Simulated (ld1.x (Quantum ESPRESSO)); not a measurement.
# A TM potential for Pm, from input to tests

Aim: build the potential from the settings below, then test how well it stands in for the atom: other configurations, scattering, ghost states and the plane-wave cutoff that it needs.

Method: ld1.x (Quantum ESPRESSO) 7.5, LDA (PW92), scalar-relativistic.

## Step 1: Settings

The settings as typed:

| Item | Value |
| --- | --- |
| element | promethium (Pm, Z = 61) |
| type | norm-conserving Troullier–Martins (Kleinman–Bylander form) |
| frozen core | [Xe] |
| valence charge | 7 |
| reference configuration | 4f5 5d0 6s1.5 6p0.5 |
| partial waves | 6s (bound): rc 3.35 bohr; 5d (bound, empty): rc 3.50 bohr; 4f (bound): rc 1.20 bohr; 6p (bound): rc 3.80 bohr |
| local potential | the p channel |
| core correction | not asked for |

An earlier all-electron run gives the scale for the radii.

All-electron outer shells of the reference configuration (LDA (PW92), scalar-relativistic, ld1.x):

```tsv
shell	level (eV)	outermost node (bohr)	outermost maximum (bohr)
5s	-42.65	0.70	1.29
5p	-23.41	0.75	1.46
6s	-4.06	1.73	3.63
4f	-2.98	–	0.64
5d	-2.45	0.86	2.20
6p	-1.58	2.09	4.96
```

## Step 2: Generation

Input file Pm.in:

```
 &input
   title='Pm', zed=61., rel=1, dft='PW', iswitch=3,
   config='[Xe] 4f5 5d0 6s1.5 6p0.5',
   nld=4, rlderiv=4.10, eminld=-2.0, emaxld=5.0, deld=0.02
 /
 &inputp
   pseudotype=2, tm=.true., lloc=1,
   nlcc=.false.,
   file_pseudopw='Pm.UPF', file_wfcaegen='ae.wfc', file_wfcncgen='nc.wfc', file_beta='beta', file_chi='chi'
 /
4
6S  1  0   1.50   0.00  3.35  3.35  0.0
5D  3  2   0.00   0.00  3.50  3.50  0.0
4F  4  3   5.00   0.00  1.20  1.20  0.0
6P  2  1   0.50   0.00  3.80  3.80  0.0
 &test
   configts(1)='4f5 5d0 6s1.5 6p0.5'
 /
```

Run with:

```bash
$ ld1.x < Pm.in > Pm.out
```

The output, Pm.out (without the banner and most projector matrices):

```text
     Program LD1 v.7.5
     --------------------------- All-electron run ----------------------------

     Pm
     scalar relativistic calculation

     atomic number is 61.00
     dft =PW   lsd =0 sic =0 latt =0  beta=0.20 tr2=1.0E-14
     Exchange-correlation= PW
                           (   1   4   0   0   0   0   0)
     mesh =1259 r(mesh) = 100.89962 a.u. xmin = -7.00 dx = 0.01250
     1 Ry =  13.60569312 eV, c = 137.03599908

     n l     nl                  e(Ry)          e(Ha)          e(eV)
     1 0     1S 1( 2.00)     -3306.0290     -1653.0145    -44980.8159
     2 0     2S 1( 2.00)      -537.6351      -268.8175     -7314.8975
     2 1     2P 1( 6.00)      -480.3472      -240.1736     -6535.4569
     3 0     3S 1( 2.00)      -117.2365       -58.6182     -1595.0835
     3 1     3P 1( 6.00)       -99.2479       -49.6239     -1350.3359
     4 0     4S 1( 2.00)       -23.3114       -11.6557      -317.1678
     4 1     4P 1( 6.00)       -17.4044        -8.7022      -236.7986
     3 2     3D 1(10.00)       -74.5342       -37.2671     -1014.0900
     5 0     5S 1( 2.00)        -3.1348        -1.5674       -42.6505
     5 1     5P 1( 6.00)        -1.7204        -0.8602       -23.4074
     4 2     4D 1(10.00)        -9.0605        -4.5302      -123.2743
     4 3     4F 1( 5.00)        -0.2193        -0.1096        -2.9833
     5 2     5D 1( 0.00)        -0.1799        -0.0900        -2.4478
     6 0     6S 1( 1.50)        -0.2981        -0.1490        -4.0554
     6 1     6P 1( 0.50)        -0.1158        -0.0579        -1.5750

     final scf error:  5.4E-15 reached in  29 iterations

     Etot =  -20026.941913 Ry,  -10013.470957 Ha, -272480.425867 eV

     Ekin =   21356.865537 Ry,   10678.432768 Ha,  290574.958561 eV
     Encl =  -48707.913378 Ry,  -24353.956689 Ha, -662704.922079 eV
     Eh   =    7767.166293 Ry,    3883.583146 Ha,  105677.681015 eV
     Exc  =    -443.060365 Ry,    -221.530183 Ha,   -6028.143364 eV

     normalization and overlap integrals

     s(1S/1S) =  1.000000  <r> =   0.0232  <r2> =    0.0007  r(max) =   0.0148
     s(2S/2S) =  1.000000  <r> =   0.0990  <r2> =    0.0116  r(max) =   0.0843
     s(2P/2P) =  1.000000  <r> =   0.0871  <r2> =    0.0093  r(max) =   0.0673
     s(3S/3S) =  1.000000  <r> =   0.2608  <r2> =    0.0777  r(max) =   0.2379
     s(3P/3P) =  1.000000  <r> =   0.2590  <r2> =    0.0777  r(max) =   0.2350
     s(4S/4S) =  1.000000  <r> =   0.5932  <r2> =    0.3972  r(max) =   0.5497
     s(4P/4P) =  1.000000  <r> =   0.6282  <r2> =    0.4489  r(max) =   0.5779
     s(3D/3D) =  1.000000  <r> =   0.2363  <r2> =    0.0657  r(max) =   0.1924
     s(5S/5S) =  1.000000  <r> =   1.4387  <r2> =    2.3311  r(max) =   1.2861
     s(5P/5P) =  1.000000  <r> =   1.6939  <r2> =    3.2668  r(max) =   1.4574
     s(4D/4D) =  1.000000  <r> =   0.6887  <r2> =    0.5507  r(max) =   0.6000
     s(4F/4F) =  1.000000  <r> =   1.0621  <r2> =    1.5954  r(max) =   0.6387
     s(5D/5D) =  1.000000  <r> =   3.1826  <r2> =   12.5482  r(max) =   2.2015
     s(6S/6S) =  1.000000  <r> =   4.2671  <r2> =   20.6862  r(max) =   3.6296
     s(6P/6P) =  1.000000  <r> =   5.9227  <r2> =   40.1876  r(max) =   4.9611

     ------------------------ End of All-electron run ------------------------

     --------------------- Generating NC pseudopotential ---------------------

      Generating local pot.: lloc=1, matching radius rcloc =   3.8000

      Wfc   6S  rcut= 3.367  Using Troullier-Martins method

      Wfc   5D  rcut= 3.540  Using Troullier-Martins method

      Wfc   4F  rcut= 1.208  Using Troullier-Martins method

     ------------------- End of pseudopotential generation -------------------

     [... the all-electron block is printed once more ...]


     Computing logarithmic derivative in   4.08735
     Computing logarithmic derivative in   4.08735
     Computing the partial wave expansion
     R is outside the sphere for l=    0 j= 0.00
       no projector for channel:   1
     R is outside the sphere for l=    2 j= 0.00
     R is outside the sphere for l=    3 j= 0.00

     ---------------------- Testing the pseudopotential ----------------------

     Pm
     scalar relativistic calculation

     atomic number is 61.00   valence charge is  7.00
     dft =PW   lsd =0 sic =0 latt =0  beta=0.20 tr2=1.0E-14
     mesh =1259 r(mesh) = 100.89962 xmin = -7.00 dx = 0.01250

     n l     nl             e AE (Ry)        e PS (Ry)    De AE-PS (Ry)
     4 3     4F   1( 5.00)       -0.21927       -0.21924       -0.00003
     3 2     5D   1( 0.00)       -0.17991       -0.17991        0.00000
     1 0     6S   1( 1.50)       -0.29806       -0.29806        0.00000
     2 1     6P   1( 0.50)       -0.11576       -0.11576        0.00000

     eps = 7.7E-15  iter = 16

     Etot =  -20026.941913 Ry,  -10013.470957 Ha, -272480.425867 eV
     Etotps =   -27.302361 Ry,     -13.651180 Ha,    -371.467545 eV

     Ekin =     121.931124 Ry,      60.965562 Ha,    1658.957453 eV
     Encl =     -52.223368 Ry,     -26.111684 Ha,    -710.535125 eV
     Ehrt =      27.686929 Ry,      13.843465 Ha,     376.699865 eV
     Ecxc =      -6.384653 Ry,      -3.192327 Ha,     -86.867631 eV
     Epseu=    -118.312393 Ry,     -59.156196 Ha,   -1609.722107 eV

     ---------------------- End of pseudopotential test ----------------------
```

It took 4.2 s on 1 thread of Neoverse-V2, shared host. (Generation and the later configuration tests together.)

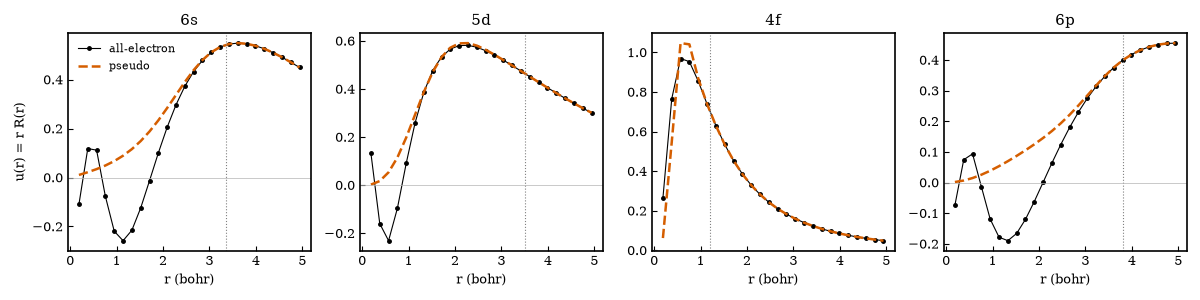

Bound waves of the atom and their pseudo partners (6s, 5d, 4f, 6p), with the matching radii dotted. The curves join 26 sampled radii, too few to resolve the innermost nodes.

(Part 1 of 2 ends here.)
